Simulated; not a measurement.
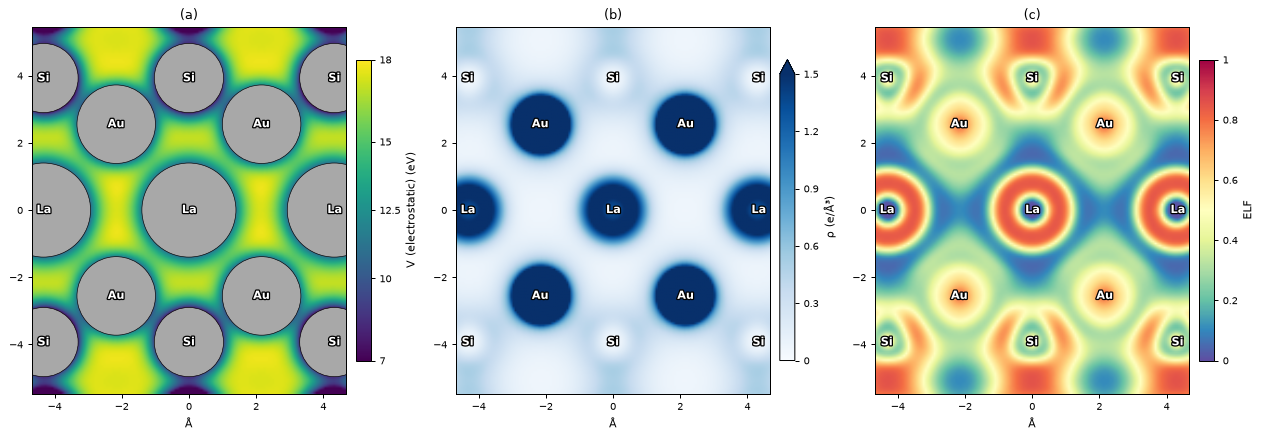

The picture shows: LaSi$_{2}$Au$_{2}$. (a) electrostatic potential (local pseudopotential plus Hartree) felt by an electron; (b) valence pseudo-density; (c) ELF on the (010) plane of the conventional cell. Grey discs cover the atomic cores in the potential map.

Space group I4/mmm; started from the ThCr2Si2 prototype; computed without spin polarisation.

Theory: DFT PBEsol, scalar-relativistic, plane waves, PAW.

In a PAW calculation such maps are meaningful between the atoms, not at the nuclei.

```xyz
10
Lattice="4.3279 0.0000 0.0000 0.0000 4.3279 0.0000 0.0000 0.0000 10.2229" Properties=species:S:1:pos:R:3 pbc="T T T"
La    0.0000    0.0000    0.0000
La    2.1639    2.1639    5.1114
Au    0.0000    2.1639    2.5557
Au    2.1639    0.0000    7.6672
Au    2.1639    0.0000    2.5557
Au    0.0000    2.1639    7.6672
Si    0.0000    0.0000    3.9297
Si    2.1639    2.1639    9.0411
Si    0.0000    0.0000    6.2932
Si    2.1639    2.1639    1.1818
```

### What do the fields say about this system?

The plane passes through La, Au and Si nuclei. Si–Au (2.56 Å): the density is about 0.45 e/Å³ at the midpoint; the ELF peaks at about 0.70 in the valence shell of Si, 0.9 Å from its nucleus, and drops to about 0.30 between the two atoms. La–Au (3.35 Å): ρ is about 0.15 e/Å³ halfway; the ELF is about 0.15 at the midpoint: no localised pair shows between them. Between the atoms the lowest density in this plane is 0.06 e/Å³. The features right at La and Au lie inside the PAW spheres, where the map follows smoothed inner orbitals and isn't to be read closely. Outside the cores the potential energy rises away from the atoms and is highest about 1.9 Å from the nearest atoms; its zero is arbitrary.

### Does the calculation make it a metal, or give it a gap?

It is metallic or semimetallic at this level of theory: no gap opens.

The PBEsol single point behind this (5 atoms in its input) took 6.8 s of wall time on 8 threads of Arm Neoverse V2, with a peak memory of 0.85 GiB. Command: `dft run input.yaml --threads 8 --pin off --max-ram 15360MiB --backend cpu --events-out ev --progress --plain --runs-dir out`. The host was shared, and the program was a development build.
